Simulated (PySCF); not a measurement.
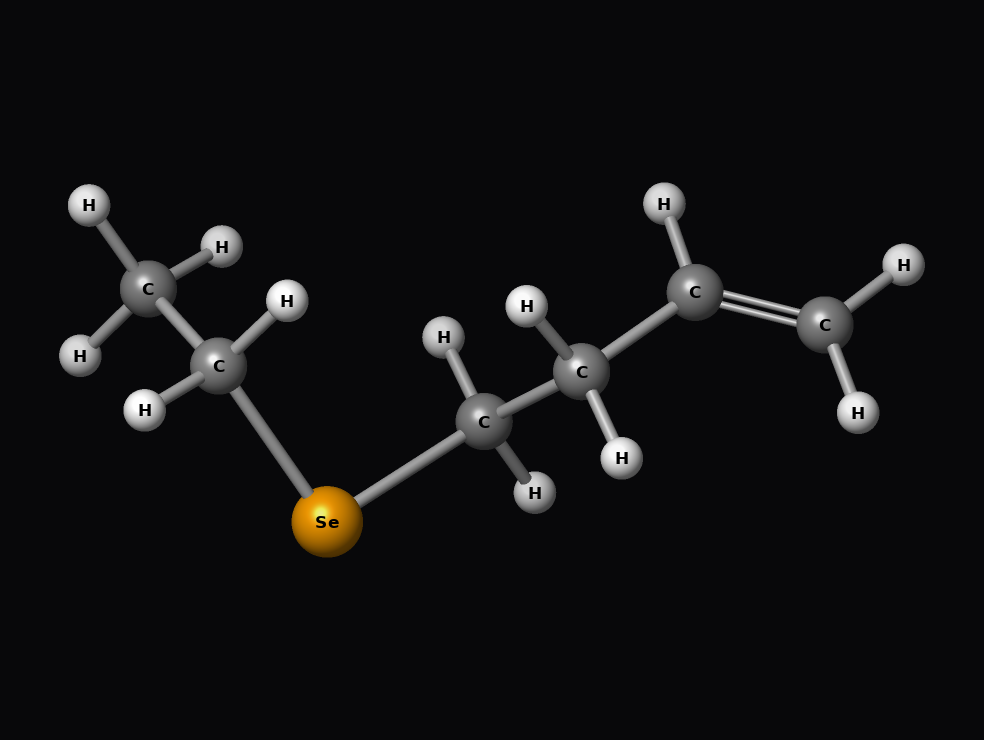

The computed structure is the end point of a GFN2-xTB optimisation. No frequency run is at hand to confirm it as a minimum.

**What is the molecular formula?**

C₆H₁₂Se, 19 atoms: 6 carbon, 12 hydrogen and 1 selenium.

**Count the bonded pairs by element.**

12 C–H, 4 C–C, 2 C–Se.

More results for the same structure follow; atom numbers are the same in all pictures, views and colours differ.

Shape

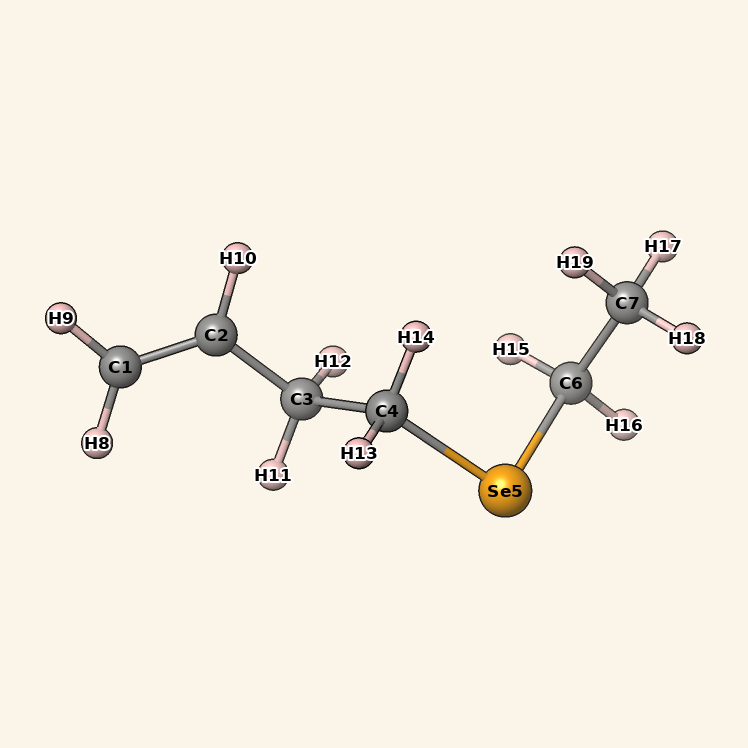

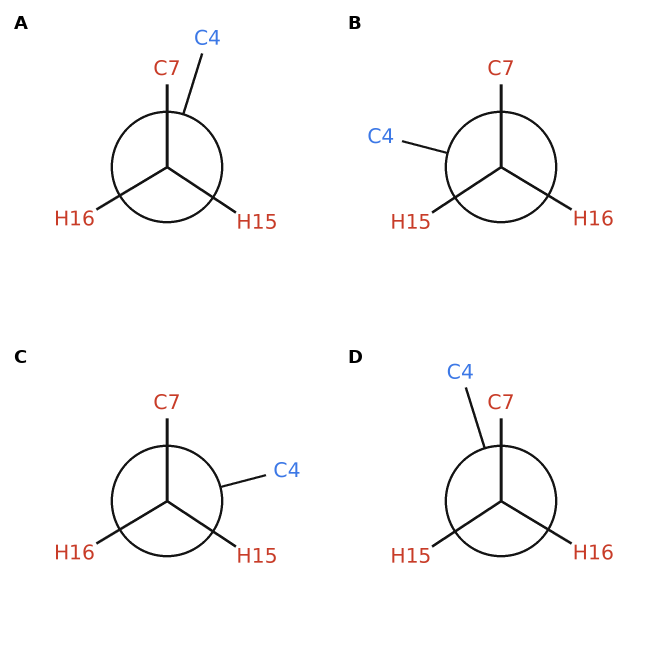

Atoms fade into the background with distance from the viewer. Bonds that would overlap in a projection are set slightly apart. No frequency run is at hand to confirm it as a minimum.

**Which Newman projection shows the view along C6–Se5, with C6 in front?**

C. The torsion angle C7–C6–Se5–C4 is 75°, synclinal (gauche).

NMR shielding

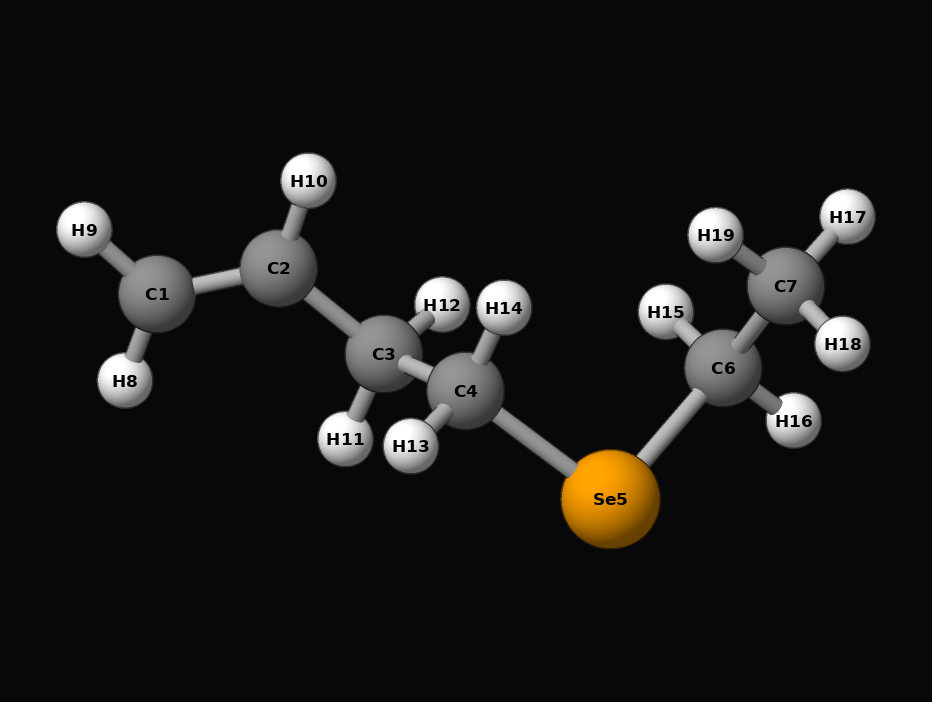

No frequency run is at hand to confirm it as a minimum. Level of theory: GIAO PBE0/pcSseg-1 NMR shielding, non-relativistic, gas phase (PySCF 2.14.0). Principal shieldings σ11 ≤ σ22 ≤ σ33, span Ω = σ33 − σ11, skew κ = 3(σiso − σ22)/Ω.

**Which C atom has the most anisotropic shielding?**

C2, with a span of 235 ppm.

Give the shielding tensors of the C atoms.

| atom | σ11 | σ22 | σ33 | σiso | Ω | κ |
| --- | --- | --- | --- | --- | --- | --- |
| C1 | −47.7 | 84.3 | 157.2 | 64.6 | 204.9 | −0.29 |
| C2 | −82.6 | 49.5 | 152.5 | 39.8 | 235.2 | −0.12 |
| C3 | 117.1 | 143.5 | 172.5 | 144.4 | 55.4 | 0.05 |
| C4 | 137.0 | 151.9 | 176.2 | 155.0 | 39.2 | 0.24 |
| C6 | 143.2 | 157.9 | 175.3 | 158.8 | 32.1 | 0.08 |
| C7 | 147.1 | 171.8 | 187.4 | 168.8 | 40.3 | −0.23 |

Shieldings and span in ppm.

Dipole moment

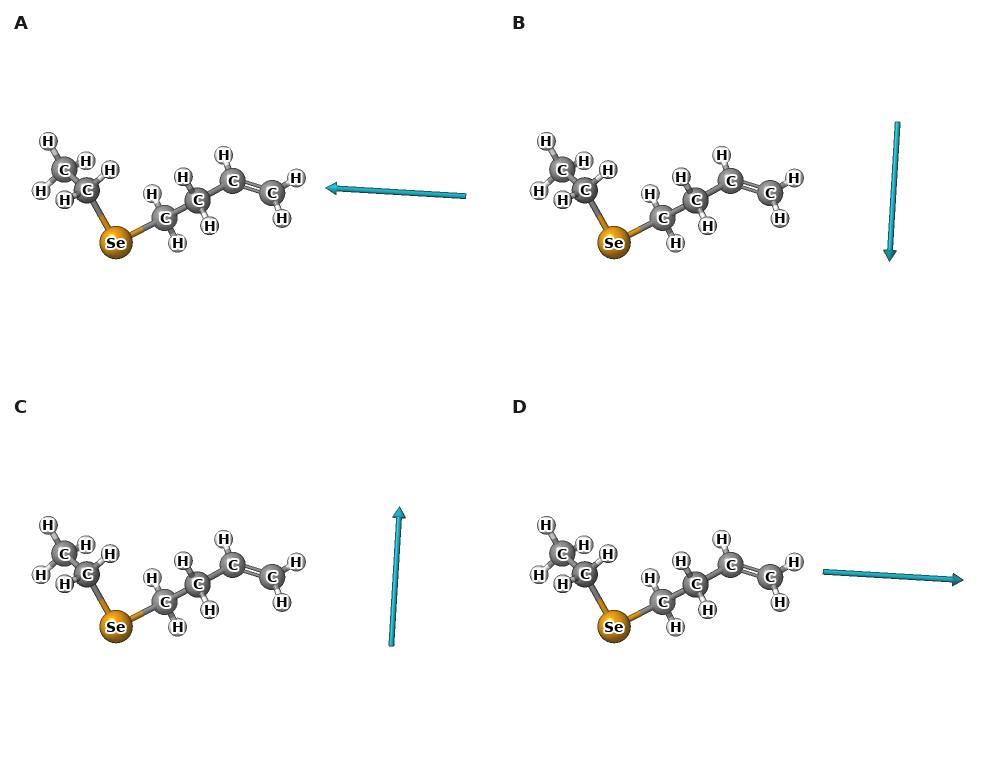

The same molecule four times, each with an arrow. No frequency run is at hand to confirm it as a minimum. Level of theory: PBE0/pcSseg-1, gas phase (PySCF 2.14.0).

**Which arrow points along the dipole moment, from the negative to the positive end?**

C. The dipole moment is 1.57 D.

Charges

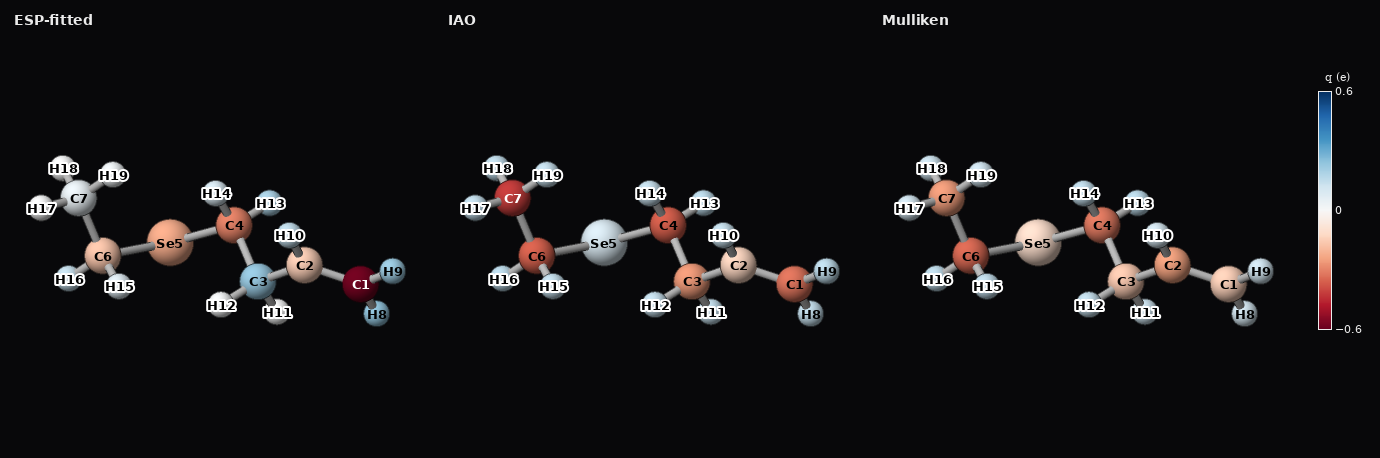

Atomic charges of one calculation by 3 schemes, on one colour scale. No frequency run is at hand to confirm it as a minimum. Level of theory: PBE0/pcSseg-1 (PySCF 2.14.0).

**Which scheme gives the most polar picture (largest mean size of the charges)?**

The IAO charges are the largest in size here, and the ESP-fitted charges the smallest.

**On which atom do the schemes disagree most?**

On C3 (from −0.26 to 0.23 e).

List the charges (e), one line for each set of equivalent atoms.

```
atom  ESP-fitted    IAO  Mulliken
  C1       −0.58  −0.32     −0.14
  C2       −0.15  −0.13     −0.24
  C3        0.23  −0.26     −0.16
  C4       −0.30  −0.36     −0.31
 Se5       −0.22   0.09     −0.11
  C6       −0.17  −0.35     −0.34
  C7        0.04  −0.42     −0.25
  H8        0.24   0.14      0.11
  H9        0.22   0.15      0.11
 H10        0.15   0.14      0.10
 H11        0.00   0.14      0.13
 H12        0.01   0.14      0.14
 H13        0.19   0.16      0.16
 H14        0.10   0.14      0.15
 H15        0.08   0.14      0.15
 H16        0.14   0.16      0.15
 H17        0.00   0.14      0.12
 H18        0.00   0.15      0.12
 H19        0.02   0.14      0.12
```

Mulliken values depend strongly on the basis set and can even reverse the polarity of a bond. The geometry is semi-empirical. Around Se such bond lengths and angles can be off by a tenth of an ångström or more and by several degrees, and values that hang on the shape move with them.

Run time: the PBE0/pcSseg-1 NMR shielding run behind this (19 atoms in its input) took 40 s of wall time on one thread (processor not recorded).
